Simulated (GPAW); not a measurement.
# 2H-NbSSe monolayer in an electric field, part 2 of 2

Aim: the dipole that a field along the normal induces in 2H-NbSSe monolayer.

GPAW 26.7.0; GPAW, PAW setups; layer in a repeated cell with vacuum, relaxation of atoms and in-plane cell (the session's first sound run).

So far. Step 5 (Field on): The dipole is now -0.0423 e Å, against -0.013 in the run without a field. Step 8 (In a field): The dipole is now 0.0170 e Å, against -0.013 in the run without a field.

### 9. In a field

Level of this step: GPAW, PAW setups; slab in vacuum (GPAW).

run.py reads:

```python
import json
import numpy as np
from ase import Atoms
from gpaw import GPAW, PW
from gpaw.external import ConstantElectricField

slab = Atoms(
    ['Se', 'Nb', 'S'],
    positions=[
        [-0.00000, 1.96903, 7.00000],
        [-0.00000, -0.00000, 8.72835],
        [-0.00000, 1.96903, 10.22757]],
    cell=[[3.41046, -0.0, 0.0], [-1.70523, 2.95355, 0.0], [0.0, 0.0, 17.2276]],
    pbc=[True, True, False])

slab.calc = GPAW(mode=PW(400), xc='PBE', kpts={'size': (9, 9, 1), 'gamma': True},
                 occupations={'name': 'fermi-dirac', 'width': 0.05}, nbands='160%',
                 convergence={'density': 1e-05}, maxiter=200,
                 poissonsolver={'dipolelayer': 'xy'},
                 external=ConstantElectricField(0.2, [0, 0, 1]),
                 symmetry={'tolerance': 1e-3}, txt='slab.txt')
result = {}
energy = slab.get_potential_energy()
fermi = slab.calc.get_fermi_level()
v = slab.calc.get_electrostatic_potential().mean((0, 1)) - fermi
n = slab.calc.get_pseudo_density().mean((0, 1))
L = slab.cell[2, 2]
z = np.arange(len(v)) * L / len(v)
low, high = slab.positions[:, 2].min(), slab.positions[:, 2].max()
below, above = np.interp([low - 4.8, high + 4.8], z, v)
slopes = [np.interp(x, z, np.gradient(v, z)) for x in (low - 4.8, high + 4.8)]
eps = np.array([[slab.calc.get_eigenvalues(k, s) for k in range(len(slab.calc.get_ibz_k_points()))]
                for s in range(slab.calc.get_number_of_spins())]) - fermi
top, bottom = eps[eps < 0].max(), eps[eps > 0].min()
dipole = slab.get_dipole_moment()[2]
print(f'energy {energy:.4f} eV, Fermi level {fermi:.4f} eV, dipole {dipole:.5f} e A')
print(f'potential 4.8 A off the faces, from the Fermi level: lower {below:.4f} eV, upper {above:.4f} eV')
print(f'slope of the potential there: lower {slopes[0]:.5f}, upper {slopes[1]:.5f} eV/A')
print(f'nearest levels on the mesh: {top:.4f} and {bottom:.4f} eV')
print('magnetic moment', round(slab.get_magnetic_moment(), 3))
result.update(energy=energy, fermi=fermi, dipole=dipole, below=below, above=above, slopes=slopes, edges=[top, bottom],
              z=z.tolist(), v=v.tolist(), n=n.tolist(), positions=slab.positions.tolist(),
              forces=slab.get_forces(apply_constraint=False).tolist(), moments=slab.get_magnetic_moments().tolist())
json.dump(result, open('result.json', 'w'))
```

Started as:

```console
$ OMP_NUM_THREADS=1 OPENBLAS_NUM_THREADS=1 python run.py
```

Log:

```text
energy -20.8174 eV, Fermi level -1.2343 eV, dipole 0.04669 e A
potential 4.8 A off the faces, from the Fermi level: lower 6.1793 eV, upper 5.3407 eV
slope of the potential there: lower -0.00018, upper 0.00004 eV/A
nearest levels on the mesh: -0.0897 and 0.0583 eV
magnetic moment 0.0
```

Elapsed: 39 s, on 1 thread of Arm Neoverse V1, shared host; peak memory 0.24 GiB.

Table of electrostatic potential energy of an electron (without an applied field's), less the Fermi level, planar mean by z:

```csv
z (Å),"electrostatic potential energy of an electron (without an applied field's), less the Fermi level, planar mean (eV)"
0,5.76
1,6.18
2,6.18
3,6.18
4,6.17
5,6.04
6,3.54
7,-18.1
8,-5.25
9,-15.7
10,-12.7
11,1.54
12,5.19
13,5.33
14,5.34
15,5.34
16,5.34
17,5.50
```

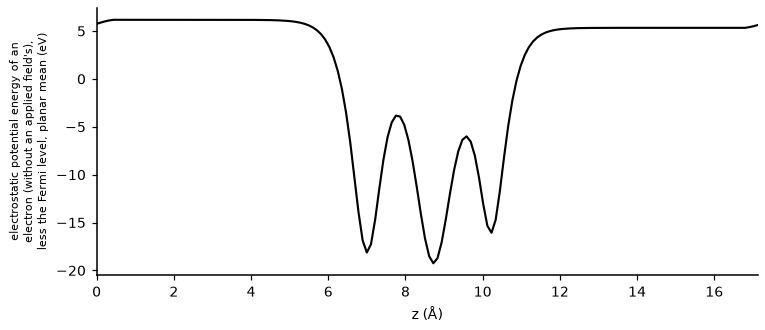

Electrostatic potential energy of an electron (without an applied field's), less the Fermi level, planar mean against z.

The dipole is now 0.0467 e Å, against -0.013 in the run without a field.

### 10. In a field

run.py: that of step 9 with these lines changed.

```diff
@@ -19,3 +19,3 @@
                  poissonsolver={'dipolelayer': 'xy'},
-                 external=ConstantElectricField(0.2, [0, 0, 1]),
+                 external=ConstantElectricField(0.3, [0, 0, 1]),
                  symmetry={'tolerance': 1e-3}, txt='slab.txt')
```

Log:

```text
energy -20.8236 eV, Fermi level -1.2391 eV, dipole 0.07638 e A
potential 4.8 A off the faces, from the Fermi level: lower 6.4543 eV, upper 5.0823 eV
slope of the potential there: lower -0.00022, upper 0.00004 eV/A
nearest levels on the mesh: -0.0906 and 0.0578 eV
magnetic moment 0.0
```

It took 40 s on 1 thread; peak memory 0.24 GiB.

The dipole is now 0.0764 e Å, against -0.013 in the run without a field.

### 11. The series

The members are put on one axis.

This step: induced dipole against applied field (GPAW 26.7.0).

The dipole along the normal by field:

```csv
field (V/Å),dipole along the normal (e·Å)
-0.200,-0.0719
-0.100,-0.0423
-0.050,-0.0275
0.000,-0.0126
0.050,0.00220
0.100,0.0170
0.200,0.0467
0.300,0.0764
```

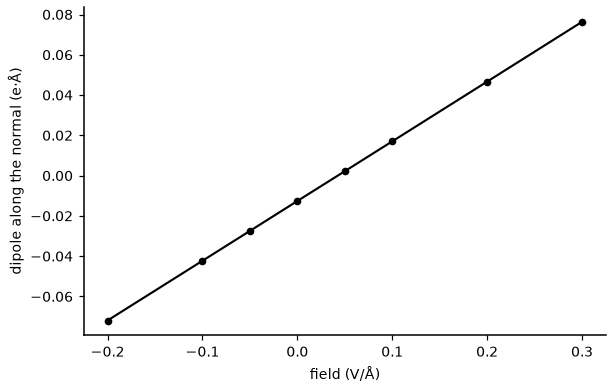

Dipole along the normal, plotted against field.

### 12. Summary of results

| Item | Value |
| --- | --- |
| work function, upper and lower face | 5.860 and 5.633 eV |
| dipole along the normal | -0.0126 e Å |
| induced dipole per field | 0.297 e Å per V/Å |
| out-of-plane polarisability per area, α/(ε0 A) | 5.33 Å |

In words: The field induces 0.297 e Å per V/Å, a polarisable thickness α/(ε0 A) of 5.33 Å beside 3.23 Å between the outermost nuclei. A perfect conductor would give the distance between its two image planes; a dielectric of thickness t gives t(1 - 1/ε). The two faces differ by 0.23 eV, the step that the slab's dipole makes (e p/(ε0 A) gives 0.23 eV), so the dipole layer is needed. The induced dipole is linear in the field over this range. The relaxation of atoms and cell ran in a fully periodic cell without the dipole layer, so the atoms of this polar layer felt a small spurious field. The cell holds an odd number of electrons, so without spin polarisation it must come out metallic and without a moment, whatever its true state. The layer's cell and atoms come from the relaxation; spin-orbit coupling and temperature are left out.

[Logs are printed without paths, hosts, clocks, repeated set-up lines and the standing remarks that a program may print on its own settings, such as how far it seeks lower states.]

[Hosts, paths, dates, database ids (printed as entryN), source tags and the programs' standing remarks are cut or masked in the printed files.]
